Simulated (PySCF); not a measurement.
# CH₂ClGeN: one change and its effect

System: CH₂ClGeN, SMILES N#[C][GeH2][Cl].
Method of run A: TDDFT B3LYP/def2-SVPD, vertical, gas phase, core orbitals frozen in the response (PySCF 2.14.0).

The geometry comes from this level: PBE0-D3(BJ)/def2-SVP. Text and figures count atoms from 1; the logs count them from 0 in places.

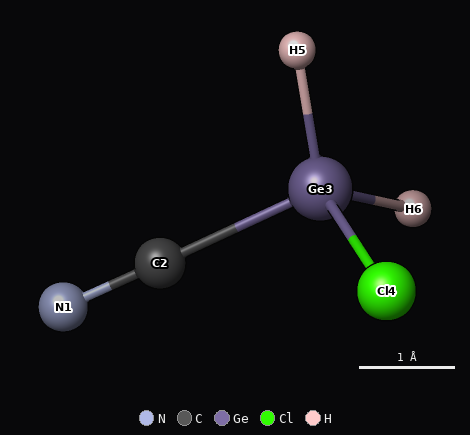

The input geometry (ball-and-stick view, seen at a tilt; atoms are numbered from 1 in the order of the input). Sticks mark near contacts. Bond lengths as drawn: Cl–Ge 2.15 Å, C–Ge 1.92 Å, C–N 1.16 Å and Ge–H 1.53 Å.

## The input, run A
```
{"job": {"kind": "uv", "xc": "B3LYP", "basis": "def2-SVPD", "ip": true}, "charge": 0, "multiplicity": 1}
N      2.503396     0.231124    -0.059854
C      1.354767     0.077333    -0.035318
Ge    -0.545432    -0.207142     0.010245
Cl    -1.449561     1.738894    -0.053184
H     -0.897087    -0.881792     1.334687
H     -0.942410    -0.988293    -1.240860
```

The first line tells a small driver script what to run in PySCF; the rest is the geometry in Å.

Command:
```bash
OMP_NUM_THREADS=1 python <driver script> task.json out
```

Hardware: 1 CPU thread, shared host.

## Output (run A)
```
coarse grid: 28976 points
cycle   1  E = -2630.7993778986  dE = -2.948e-01  |g| = 6.256e-01  |ddm| = 3.027e+00
cycle   2  E = -2630.5634477952  dE =  2.359e-01  |g| = 1.199e+00  |ddm| = 1.853e+00
cycle   3  E = -2630.8569053006  dE = -2.935e-01  |g| = 3.043e-01  |ddm| = 1.296e+00
cycle   4  E = -2630.8753922769  dE = -1.849e-02  |g| = 2.811e-02  |ddm| = 2.509e-01
cycle   5  E = -2630.8755431154  dE = -1.508e-04  |g| = 1.036e-02  |ddm| = 4.348e-02
cycle   6  E = -2630.8755752003  dE = -3.208e-05  |g| = 1.200e-03  |ddm| = 1.423e-02
cycle   7  E = -2630.8755755648  dE = -3.646e-07  |g| = 3.021e-04  |ddm| = 1.823e-03
final grid: 57728 points
cycle   8  E = -2630.8755612746  dE =  3.251e-09  |g| = 4.099e-04  |ddm| = 1.536e-03
cycle   9  E = -2630.8755611328  dE =  1.418e-07  |g| = 9.059e-04  |ddm| = 1.088e-03
cycle  10  E = -2630.8755613092  dE = -1.764e-07  |g| = 1.544e-04  |ddm| = 7.683e-04
cycle  11  E = -2630.8755613152  dE = -5.943e-09  |g| = 1.284e-05  |ddm| = 1.759e-04
cycle  12  E = -2630.8755613152  dE = -3.092e-11  |g| = 1.150e-06  |ddm| = 1.181e-05
converged SCF energy = -2630.8755613152

Static polarisability (au): isotropic 58.423, principal 48.086 56.517 70.667

Singlet excitations
state   eV       nm        f      main configurations
  1   6.2801    197.4   0.00690   H->L 0.97
  2   6.4242    193.0   0.01732   H-1->L 0.98
  3   6.7160    184.6   0.00286   H-2->L 0.89
  4   7.0678    175.4   0.01936   H-3->L 0.68, H-2->L+1 0.24
  5   7.2775    170.4   0.00046   H-3->L+1 0.54, H-1->L+1 0.39
  6   7.5035    165.2   0.00336   H-4->L 0.52, H->L+1 0.23, H-1->L+2 0.18
  7   7.5352    164.5   0.00851   H->L+2 0.79, H-1->L+1 0.11
  8   7.5575    164.1   0.01306   H->L+1 0.65, H-4->L 0.27
  9   7.6318    162.5   0.00147   H-1->L+1 0.45, H-3->L+1 0.32, H->L+2 0.18
 10   7.6684    161.7   0.00322   H-1->L+2 0.79, H-4->L 0.15

Triplet excitations (Tamm-Dancoff, eV): 5.6909 5.8913 6.0246 6.1829
Vertical ionisation energy (delta-SCF) = 11.6313 eV
Vertical electron affinity (delta-SCF) = -0.0850 eV
```

The input of run B differs as follows (lines with − go, lines with + come):
```diff
-"xc": "B3LYP"
+"xc": "BHandHLYP"
```

How does run B compare with run A?

The total energies belong to different methods, so their difference says nothing on which is more stable or more accurate. The HOMO goes from −9.25 to −10.77 eV. The LUMO goes from −1.84 to −0.67 eV. The dipole moment goes from 3.53 to 3.64 D. The lowest excitation goes from 6.28 to 6.70 eV. The strongest computed line goes from 7.07 to 8.77 eV (the strongest in each run, whichever transition that is). The functional changes from B3LYP to BHandHLYP. The SCF takes 11 iterations against 12.

## Output (run B)
```
coarse grid: 28976 points
cycle   1  E = -2630.6622489031  dE = -3.182e-01  |g| = 5.526e-01  |ddm| = 2.910e+00
cycle   2  E = -2630.5877167044  dE =  7.453e-02  |g| = 8.383e-01  |ddm| = 1.348e+00
cycle   3  E = -2630.7356848127  dE = -1.480e-01  |g| = 1.231e-01  |ddm| = 8.329e-01
cycle   4  E = -2630.7385111708  dE = -2.826e-03  |g| = 4.001e-02  |ddm| = 1.426e-01
cycle   5  E = -2630.7388314662  dE = -3.203e-04  |g| = 3.815e-03  |ddm| = 5.326e-02
cycle   6  E = -2630.7388369569  dE = -5.491e-06  |g| = 1.094e-03  |ddm| = 8.140e-03
final grid: 57728 points
cycle   7  E = -2630.7388268945  dE = -1.705e-07  |g| = 8.481e-04  |ddm| = 2.747e-03
cycle   8  E = -2630.7388267985  dE =  9.600e-08  |g| = 1.111e-03  |ddm| = 1.867e-03
cycle   9  E = -2630.7388270761  dE = -2.776e-07  |g| = 2.461e-04  |ddm| = 1.143e-03
cycle  10  E = -2630.7388270898  dE = -1.368e-08  |g| = 3.417e-05  |ddm| = 2.311e-04
cycle  11  E = -2630.7388270900  dE = -2.565e-10  |g| = 1.455e-05  |ddm| = 5.386e-05
converged SCF energy = -2630.7388270900

Static polarisability (au): isotropic 56.281, principal 46.577 54.515 67.749

Singlet excitations
state   eV       nm        f      main configurations
  1   6.6954    185.2   0.00036   H-2->L 0.38, H->L 0.27
  2   7.0629    175.5   0.01038   H->L 0.64, H-2->L 0.14, H-3->L+2 0.11
  3   7.0774    175.2   0.01509   H-1->L 0.64, H-2->L+2 0.14
  4   7.2577    170.8   0.01311   H-3->L 0.38, H-1->L 0.26, H-2->L+2 0.18
  5   7.2652    170.7   0.00315   H-3->L+2 0.54, H-2->L 0.18, H-1->L+2 0.10
  6   8.2924    149.5   0.00242   H-4->L 0.64, H-1->L+1 0.10
  7   8.4424    146.9   0.00380   H-4->L+2 0.43, H-1->L+2 0.37
  8   8.5143    145.6   0.01138   H->L+1 0.92
  9   8.7721    141.3   0.04664   H->L+2 0.43, H-1->L+1 0.28, H-3->L 0.14
 10   8.7920    141.0   0.03816   H-1->L+1 0.54, H->L+2 0.28

Triplet excitations (Tamm-Dancoff, eV): 5.5503 6.1121 6.1546 6.5432
Vertical ionisation energy (delta-SCF) = 11.9722 eV
```

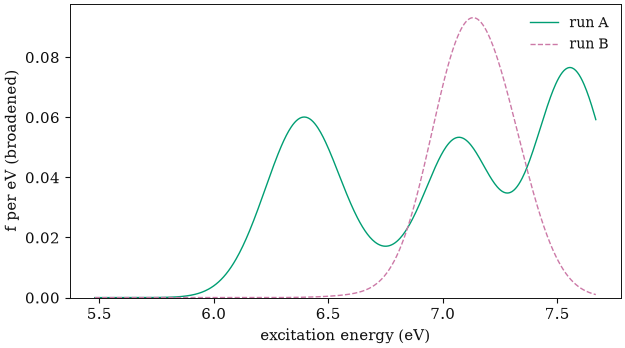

Absorption of the two runs from their computed states, each broadened by a Gaussian of 0.35 eV full width; the range ends where the shorter list of states ends.

## The two runs side by side

| quantity | run A | run B |
| --- | --- | --- |
| outcome | converged | converged |
| total energy (hartree) | −2630.875561 | −2630.738827 |
| HOMO (eV) | −9.25 | −10.77 |
| LUMO (eV) | −1.84 | −0.67 |
| dipole moment (D) | 3.53 | 3.64 |
| lowest excitation (eV) | 6.28 | 6.70 |
| SCF iterations | 12 | 11 |
| strongest computed line (eV) | 7.07 | 8.77 |
| basis functions | 121 | 121 |
| wall time (shared host) | 41 s | 47 s |

For both runs: Spin–orbit coupling is left out, which matters for the heavy atoms.

Hardware for the timed runs behind this: one thread of Arm Neoverse V2. The machines were shared with other jobs.
